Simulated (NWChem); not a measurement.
**CAM-B3LYP/DGauss-DZVP run of C3H8O2 (SMILES COCOC)**

Aim: the vertical ionisation energy of C3H8O2 at CAM-B3LYP/DGauss-DZVP, from 2 runs. 

The calculation is run with NWChem 7.3.0.

### 1 The structure to begin with

The species is C3H8O2 (13 atoms), typed as a singlet with charge 0. SMILES: `COCOC`. The shape is that of a PBE0-D4/def2-TZVP optimisation.

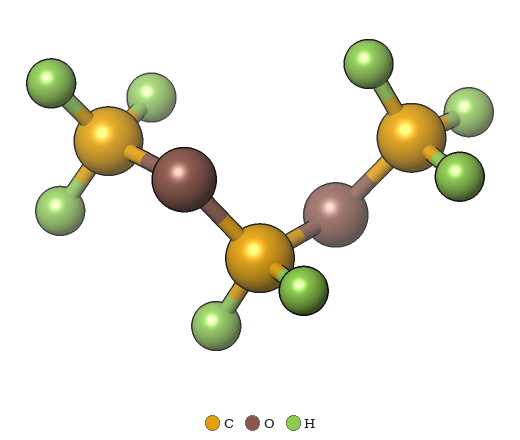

Viewed from a chosen angle; carbon amber, oxygen brown, hydrogen green.

### 2 The energy at CAM-B3LYP/DGauss-DZVP

File c3h8o2.nw:

```
start c3h8o2
memory 2200 mb
charge 0
geometry noautosym nocenter noautoz
  C       -1.024400      -0.789300       1.349800
  O        0.262200      -0.255300       1.139700
  C        0.811400      -0.614800      -0.087400
  O        0.154100      -0.062300      -1.182600
  C        0.296400       1.336700      -1.267600
  H       -1.339600      -0.485400       2.347600
  H       -1.007500      -1.886200       1.298200
  H       -1.743500      -0.416400       0.613700
  H        0.761800      -1.701400      -0.234500
  H        1.856200      -0.280600      -0.049300
  H       -0.214200       1.657300      -2.175200
  H        1.355300       1.620400      -1.333200
  H       -0.147600       1.842600      -0.404500
end
basis spherical bse
  * library DGauss-DZVP
end
dft
  xc xcamb88 1.00 lyp 0.81 vwn_5 0.19 hfexch 1.00
  cam 0.33 cam_alpha 0.19 cam_beta 0.46
  grid fine
  convergence energy 1e-08
  direct
  maxiter 100
  mulliken
  noprint "final vectors analysis"
end
task dft energy
```

Command:

```bash
$ nwchem c3h8o2.nw > c3h8o2.out
```

The log of the run, cut to the lines that bear on the results:

```text
[...]
         Total DFT energy =     -269.475255240717
      One electron energy =     -761.502209460615
           Coulomb energy =      328.903744356388
    Exchange-Corr. energy =      -36.255443478943
 Nuclear repulsion energy =      199.378653342453
[...]
      Total Density - Mulliken Population Analysis
     ---------------------------------------------
    Atom       Charge   Shell Charges
 -----------   ------   -------------------------------------------------------
    1 C    6     6.44   2.00  0.76  0.53  2.57  0.48  0.09
    2 O    8     8.34   2.00  0.92  0.82  3.53  1.04  0.03
    3 C    6     6.07   2.00  0.77  0.38  2.44  0.32  0.16
[... 9 lines of this table left out ...]
   13 H    1     0.79   0.56  0.23
[...]
```

Wall time 35 s (1 thread of Intel Xeon 6975P-C (Granite Rapids), shared host); peak memory 0.12 GiB.

### 3 The doublet cation, same level

File calc.nw:

```
start calc
title "C3H8O2 CAM-B3LYP"
memory stack 880 mb heap 220 mb global 1100 mb
charge 1

geometry noautosym nocenter noautoz
 C    -1.024400   -0.789300    1.349800
 O     0.262200   -0.255300    1.139700
 C     0.811400   -0.614800   -0.087400
 O     0.154100   -0.062300   -1.182600
 C     0.296400    1.336700   -1.267600
 H    -1.339600   -0.485400    2.347600
 H    -1.007500   -1.886200    1.298200
 H    -1.743500   -0.416400    0.613700
 H     0.761800   -1.701400   -0.234500
 H     1.856200   -0.280600   -0.049300
 H    -0.214200    1.657300   -2.175200
 H     1.355300    1.620400   -1.333200
 H    -0.147600    1.842600   -0.404500
end

basis spherical bse
 * library DGauss-DZVP
end

dft
 xc xcamb88 1.00 lyp 0.81 vwn_5 0.19 hfexch 1.00
 cam 0.33 cam_alpha 0.19 cam_beta 0.46
 mult 2
 grid fine
 convergence energy 1e-08
 direct
 maxiter 100
 mulliken
 noprint "final vectors analysis"
end

task dft energy
```

Command:

```bash
$ nwchem calc.nw > calc.out
```

The log of the run, cut to the lines that bear on the results:

```text
[...]
         Total DFT energy =     -269.092501540490
      One electron energy =     -751.002132411190
           Coulomb energy =      318.389768269257
    Exchange-Corr. energy =      -35.858790741010
 Nuclear repulsion energy =      199.378653342453
[... 64 lines left out ...]
   alpha     21     22     23     24     25     26     27     28     29     30
    beta     20     22     23     24     25     26     27     28     29     30
[...]
      <S2> =      0.7581 (Exact =     0.7500)
[...]
```

It took 70 s on 1 thread of Intel Xeon 6975P-C (Granite Rapids), shared host; peak memory 0.12 GiB.

### 4 What came out

At CAM-B3LYP/DGauss-DZVP:

| quantity | value |
| --- | --- |
| singlet C3H8O2: total energy | -269.47526 Eh |
| singlet C3H8O2: dipole moment | 0.25 D |
| doublet cation: total energy | -269.09250 Eh |
| doublet cation: ⟨S²⟩ | 0.758 |
| vertical ionisation energy (to the doublet cation) | 10.415 eV |

What this shows: The vertical ionisation energy comes to 10.42 eV (1005 kJ/mol).
